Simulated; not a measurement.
Run report: Al3O4, single-point calculation

- system: Al3O4 (R-3m, 7 atoms in the cell)
- method: DFT, PBE, plane waves, PAW, no spin polarisation

The structure was made by swapping elements on the sites of another compound; it need not be a known phase.

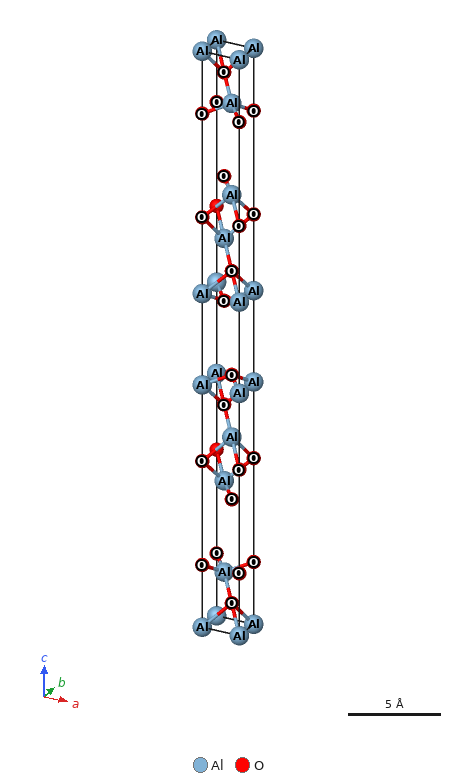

**Figure 1.** The input geometry (ball-and-stick view of the cell 3 times as large as that of the calculation, set on its symmetry axes, seen slightly off an axis). Near neighbours in the crystal (not all of them lie inside the picture): Al has 6 O at 1.81 to 2.22 Å; O has 3 Al at 1.81 Å; O has 6 Al at 2.17 to 2.22 Å.

The input
```yaml
crystal:
  lattice:
    - [1.4542097374, 0.8395883834, 10.7978014288]
    - [-1.4542097374, 0.8395883834, 10.7978014288]
    - [0.0, -1.6791767667, 10.7978014288]
  atoms:
    - { symbol: Al, position: [0.0, 0.0, 0.0] }
    - { symbol: Al, position: [0.5792761119, 0.5792761119, 0.5792761119] }
    - { symbol: Al, position: [0.4207238881, 0.4207238881, 0.4207238881] }
    - { symbol: O, position: [0.8918470225, 0.8918470225, 0.8918470225] }
    - { symbol: O, position: [0.1081529775, 0.1081529775, 0.1081529775] }
    - { symbol: O, position: [0.7116604131, 0.7116604131, 0.7116604131] }
    - { symbol: O, position: [0.2883395869, 0.2883395869, 0.2883395869] }
basis:
  ecutwfc: 420
kpoints:
  mp_grid: { grid: [12, 12, 12], shift: [0.5, 0.5, 0.5] }
hamiltonian:
  xc: pbe
scf:
  occupations: { method: tetrahedron }
output:
  forces: true
  eigenvalues: true
  stress: true
```

Hardware: 1 thread of Intel Xeon (Granite Rapids), 192 GiB of memory available, shared host.

Run as:
```bash
dft run input.yaml --threads 1 --pin off --max-ram 2560MiB --backend cpu --events-out ev --progress --plain --runs-dir out
```

Log
```
Warning: output.forces, output.stress, relax.cell or npt_langevin: where a Kohn–Sham band that disperses or a degenerate level is filled in part under the method tetrahedron, the forces or the stress that this run publishes need not agree with its energy (scf.occupations.method in the input reference, under Limitations); prefer a smearing scheme for the forces or the stress
basis.fft_grid_basis auto: the FFT boxes are laid along the combinations [[1, 0, -1], [0, 1, -1], [0, 0, 1]] of the cell's own vectors, 2.908, 2.908 and 10.928 Å long. The dense box has 20×20×75 points. Along the cell's own vectors, as sized, it would have 75×75×75, 14.06 times as many. Of the 12 symmetry operations that the crystal satisfies within crystal.symmetry.tolerance (time reversal apart; of a slab, those that keep its plane) the dense box along the cell's own vectors carries 12, and the one as laid loses 8 of those. basis.fft_grid_basis: typed keeps the cell's own vectors: state it where this run's energies or levels are differenced outside the engine with another run's, or held beside a run that keeps those vectors.
Engine: dft, x86_64-unknown-linux-gnu
Pseudopotentials: kind: paw
Pseudopotential: Al, paw, valence charge 3, recommended cutoff 420 eV (normal), Al.paw
Pseudopotential: O, paw, valence charge 6, recommended cutoff 420 eV (normal), O.paw
Functional definition: PBE
  parameter kappa = 0.804
  parameter beta = 0.06672455060314922
  exchange = pbe_x(kappa = kappa, mu = beta*pi^2/3)
  correlation = pbe_c(beta = beta)
Crystal: 7 atoms, lattice volume = 79.101 Å³
Basis set: ecut = 420 eV, 1531 PW (Γ), FFT grids on a1−a3, a2−a3, a3, exchange–correlation on 40×40×150 points (8 copies of the dense FFT grid, shifted against one another)
Bands: 24, of which v1, the nominal top of the filled ones, is band 17 counted from 1 (16 counted from 0)
Symmetry: 12 space group operations
Space group: R-3m (ITA 166), of the structure as read, at distance tolerance 4.3e-5 Å
k-points: 182 of 1728
Non-local potential: Al, projectors of the file, l = 0: 2, l = 1: 2, l = 2: 1
Non-local potential: O, projectors of the file, l = 0: 2, l = 1: 2, l = 2: 1
PAW form: soft (Blöchl's): semilocal exchange-correlation on the pseudo side does not see the compensation charge
PAW one-centre angular grid: Al, 110 points (default); XC on 64 Gauss nodes
PAW one-centre angular grid: O, 110 points (default); XC on 64 Gauss nodes
Initial density: superposition of atomic densities (neutral atoms: chi_scale 0, normalization atom), corrected by the library's trained network
Initial wavefunctions: pseudopotential atomic-orbital guess
Functional: x = pbe(κ = 0.804, μ = 0.2195149727645171), c = pbe(β = 0.06672455060314922)
SCF iter   1: F=—  HF=-3888.391961 eV  |F-HF|=—  |Δ(HF+E_count)|=         —  Δρ=1.11e-2  dr2=1.40e-1  ethr=1.77e-3  ⟨swp⟩=8.3  Hψ=27494  notcnv=0
preconditioner: auto → none  [metal: no gap  n_scr=8 (ndim 8)  ℏωp=24.0 eV  f_vac=0.128  sad-step TF]
SCF iter   2: F=—  HF=-3888.374502 eV  |F-HF|=—  |Δ(HF+E_count)|=   1.75e-2  Δρ=4.95e-3  dr2=7.56e-2  ethr=4.24e-4  ⟨swp⟩=2.0  Hψ=6705  notcnv=0  defer=335
SCF iter   3: F=—  HF=-3888.363809 eV  |F-HF|=—  |Δ(HF+E_count)|=   1.07e-2  Δρ=4.79e-3  dr2=3.93e-2  ethr=2.29e-4  ⟨swp⟩=3.8  Hψ=8811  notcnv=0  defer=360
SCF iter   4: F=—  HF=-3888.354378 eV  |F-HF|=—  |Δ(HF+E_count)|=   9.43e-3  Δρ=1.06e-3  dr2=6.93e-4  ethr=1.19e-4  ⟨swp⟩=2.8  Hψ=7653  notcnv=0  defer=387
SCF iter   5: F=—  HF=-3888.354345 eV  |F-HF|=—  |Δ(HF+E_count)|=   3.28e-5  Δρ=4.69e-4  dr2=1.02e-4  ethr=2.10e-6  ⟨swp⟩=2.7  Hψ=8164  notcnv=0  defer=387
SCF iter   6: F=—  HF=-3888.354339 eV  |F-HF|=—  |Δ(HF+E_count)|=   5.84e-6  Δρ=1.78e-4  dr2=1.50e-5  ethr=3.09e-7  ⟨swp⟩=2.8  Hψ=7442  notcnv=0  defer=387
SCF iter   7: F=—  HF=-3888.354179 eV  |F-HF|=—  |Δ(HF+E_count)|=   1.60e-4  Δρ=2.45e-5  dr2=3.76e-7  ethr=4.55e-8  ⟨swp⟩=2.6  Hψ=7204  notcnv=0  defer=387
SCF iter   8: F=-3888.354179 eV  HF=-3888.354179 eV  |F-HF|=1.52e-8  |Δ(HF+E_count)|=   1.01e-7  Δρ=8.53e-6  dr2=1.98e-8  ethr=3.03e-10  ⟨swp⟩=9.2  Hψ=20110  notcnv=0
SCF 1 converged in 8 iterations: F = -3888.354179 eV  dr2 = 1.98e-8
  greatest PAW one-centre occupation: 0.871 electrons in one spin orbital (limit 2), on the O atom at site 6 (counted from 0), in its partial waves of l = 0
SCF converged after 8 iterations
Stability not checked: this state was not tested for a lower state beside it, because cold or Methfessel-Paxton smearing, or corrected tetrahedra, fill the levels in a way that the test cannot read (fill_not_monotonic; see scf.lower_state_search)
Free energy (F): -3888.354179 eV
Harris-Foulkes:  -3888.354179 eV  (|F-HF|=1.52e-8)
Internal energy: -3888.354179 eV  (E = F + TS)
E sigma→0 (E₀):  -3888.354179 eV
Fermi energy:    8.621452 eV
--- Per-component energies (eV) ---
  E_band       = -46.939530
  E_kinetic    = 784.672754
  E_local      = -2055.173520  (includes V_loc(G=0)·N_el)
  E_nonlocal   = 219.557653
  E_hartree    = 814.165025
  E_xc         = -419.280070
  E_vxc        = -470.222337  (∫ρ·V_xc dr)
  E_paw        = -2034.423775  (= ΣΔE_a)
  E_vpaw       = -154.112980  (= ΣTr[D̂ρ^β])
  E_aug_tail   = 0.009937  (compensation charges beyond the density's cutoff)
  E_ewald      = -1197.882182
  E_smearing   = -0.000000  (= −TS)
  E_closure    = -0.000000  (closes the sum)
  Σ components = -3888.354179   (vs F -3888.354179, Δ=0.00e0)
--- Forces (eV/Å), atoms counted from 1 ---
  atom   1  Al    -0.00000000     0.00000000    -0.00000000
  atom   2  Al    -0.00000000     0.00000000     0.00114494
  atom   3  Al     0.00000000    -0.00000000    -0.00114494
  atom   4  O      0.00000000     0.00000000     0.00174986
  atom   5  O     -0.00000000    -0.00000000    -0.00174986
  atom   6  O      0.00000000     0.00000000     0.00460064
  atom   7  O     -0.00000000    -0.00000000    -0.00460064
  max |Σ_I F_I| component: 1.82e-31 eV/Å
--- Stress (GPa, compression-positive) ---
       -0.020817       0.000000       0.000000
        0.000000      -0.020817       0.000000
        0.000000       0.000000       0.036926
  P = ⅓ Tr σ = -0.0016 GPa (-0.016 kbar)
--- Band table (eV; the first three rows and the last of 182) ---
  k-point 0: bands = ["-13.9302", "-13.7346", "-12.3316", "-12.0951", "-1.8489", "0.5357", "2.5598", "3.1445", "3.1445", "3.1729", "3.1729", "3.8255", "3.8255", "3.9281", "3.9281", "3.9394", "6.9633", "9.8189", "11.4663", "12.5112", "13.2949", "15.2692", "17.8928", "17.8928"]
  k-point 1: bands = ["-13.8504", "-13.6592", "-12.2872", "-12.0603", "-1.7616", "0.5608", "2.2816", "2.7081", "3.0249", "3.0624", "3.0973", "3.4688", "3.7350", "3.7885", "3.8994", "4.0998", "7.2545", "10.2237", "11.6480", "12.7749", "13.4919", "15.3195", "16.7026", "17.4666"]
  k-point 2: bands = ["-13.6208", "-13.4428", "-12.1666", "-11.9670", "-1.5235", "0.5710", "1.5879", "1.8126", "2.3488", "2.8095", "2.8543", "2.9033", "3.6837", "3.7212", "3.8118", "4.2070", "7.7564", "11.1401", "12.1021", "13.3298", "13.8924", "14.7456", "15.7046", "16.5774"]
  k-point 181: bands = ["-13.8474", "-13.6634", "-12.2787", "-12.0677", "-1.7524", "0.5070", "2.4239", "2.6707", "3.0237", "3.0636", "3.0959", "3.4737", "3.7893", "3.8214", "3.8990", "3.9091", "7.3542", "10.0199", "12.0352", "12.4744", "13.5701", "15.3227", "16.6243", "17.5897"]
```

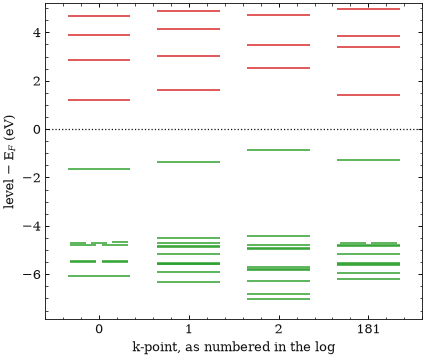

**Figure 2.** Kohn–Sham levels near the Fermi level (dotted) at the few k-points that the log prints; levels within 0.02 eV of each other stand side by side. The system is metallic on the full mesh.

Key numbers

```csv
quantity,value
outcome,converged
space group (tolerance 0.01 Å),R-3m (166)
electrons treated,33
free energy,−3888.3542 eV
Fermi energy,8.621 eV
gap on the k-point mesh,none (metallic)
pressure,0.00 GPa
largest force (length of the vector),0.005 eV/Å
wall time,9.3 s
peak memory,0.53 GiB
```

Notes

Settings chosen away from the usual ones: scf.occupations.width removed; scf.occupations.method set to tetrahedron (from gaussian); kpoints.mp_grid.shift set to [0.5, 0.5, 0.5]. The program warns: forces and stress from tetrahedron occupations may miss the slope of the energy. The cell holds an odd number of electrons but the run has no spin polarisation, so it comes out as a metal.
